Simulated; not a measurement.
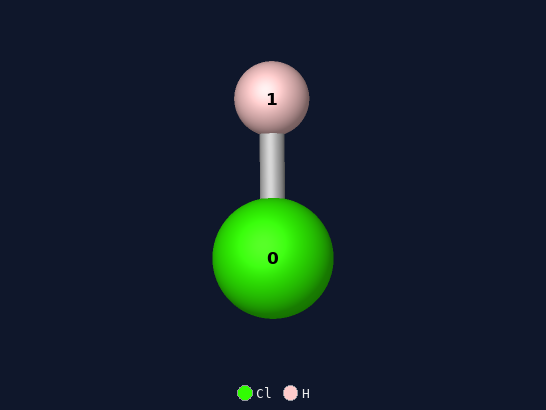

Starting geometry of the run. Atoms are numbered from 0, in the order of the input.

Input file:

```yaml
crystal:
  periodic: [false, false, false]
  atoms:
    - {symbol: Cl, position_ang: [0.594359, -2.595768, -0.860195]}
    - {symbol: H, position_ang: [0.131396, -1.524419, -0.337118]}
basis:
  gaussian: {orbitals: def2-TZVP}
hamiltonian: {xc: pbe0, dispersion: d4}
phonons: {temperatures: {t_min: 298.15, t_max: 900, t_step: 200}}
```

Output (its end):

```
mean field -12535.31636578 eV, -460.6643796999 hartree, gradient 4.5e-7 eV, S^2 0.000000; 0 other end points of the search recorded, 0 dependent functions left out
the calculation of the forces begins
reference -12535.31638112 eV, -460.6643802634 hartree; 9, 9 occupied and 34, 34 virtual orbitals, 312 factors
Total energy: -12535.32105153 eV, -460.6645518981 hartree
Atom 0 at     0.594359    -2.595768    -0.860195 Å, force    -0.001036     0.002398     0.001171 eV/Å
Atom 1 at     0.131396    -1.524419    -0.337118 Å, force     0.001036    -0.002398    -0.001171 eV/Å
Dipole moment:    -0.095069     0.220001     0.107414 e Å
Vibrations: 2996.27 cm⁻¹, zero-point energy 0.185745 eV
```

Run time: the PBE0-D4/def2-TZVP vibrational analysis behind this (2 atoms in its input) took 1.2 s of wall time on 4 threads (processor not recorded). The program was a development build.
